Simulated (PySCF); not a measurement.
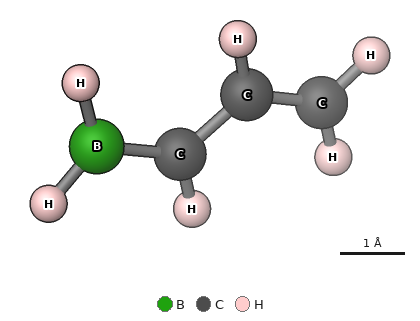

The input geometry (ball-and-stick view, seen at a tilt).

## GW calculation of C₃H₆B

The run: GW calculation of C₃H₆B, multiplicity 2, SMILES B[CH]C=C. Method and program: G0W0 (BP86)/6-311G**, UKS (PySCF 2.14.0).

The geometry comes from this level: GFN2-xTB.

## The input (run.py)
```python
from pyscf import gto, dft
from pyscf.gw.ugw_ac import UGWAC

molecule = gto.M(
    atom='''
B      2.722037     2.465885     0.423091
C      0.688881     0.785786    -0.723349
C     -0.802982    -0.915912     0.651767
C     -2.638379    -2.384986    -0.380572
H      3.673609     4.046678    -0.799827
H      3.336425     2.179553     2.530910
H      0.277431     0.852342    -2.732185
H     -0.462964    -1.048458     2.665988
H     -3.746420    -3.671398     0.738656
H     -3.047618    -2.309491    -2.374479
''',
    basis='6-311g**',
    max_memory=1860,
    verbose=3,
    spin=1,
    unit='bohr',
)

mf = dft.UKS(molecule, xc='bp86')
mf.grids.level = 4
mf.conv_tol = 1e-10
mf.kernel()
if not mf.converged:
    mf = mf.newton().run(mf.mo_coeff, mf.mo_occ)

e_tot = mf.e_tot
print('E = %.10f Eh' % e_tot)

nocc = molecule.nelec[0]
orbs = list(range(max(0, nocc - 2), min(molecule.nao, nocc + 2)))
mygw = UGWAC(mf)
mygw.orbs = orbs
mygw.kernel()
for s in range(2):
    print('spin', s)
    for p in orbs:
        print('%4d %12.4f %12.4f' % (p + 1, mf.mo_energy[s][p] * 27.211386, mygw.mo_energy[s][p] * 27.211386))
```

Launched with:
```bash
OMP_NUM_THREADS=1 python run.py
```

## Log
```
WARN: HOMO -0.252750453836443 >= LUMO -0.252750453836439

converged SCF energy = -142.725149028344  <S^2> = 0.76048752  2S+1 = 2.0104602
E = -142.7251490283 Eh
KeyError: '6311gststrifit'
```

## What the run reported

```json
{"quantity": "outcome", "value": "refused by the program"}
{"quantity": "total energy", "value": "−142.725149 hartree"}
{"quantity": "basis functions", "value": "108"}
{"quantity": "⟨S²⟩", "value": "0.760"}
{"quantity": "dipole moment", "value": "2.34 D"}
{"quantity": "hardware", "value": "1 thread of Arm Neoverse V1, 24 GiB of memory available, shared host"}
```

The field converged, but a later step was refused: “KeyError”

The PySCF run behind this (10 atoms in its input) lasted 46 s of wall time on one thread of Arm Neoverse V1. The machine was shared, so the time is rough.
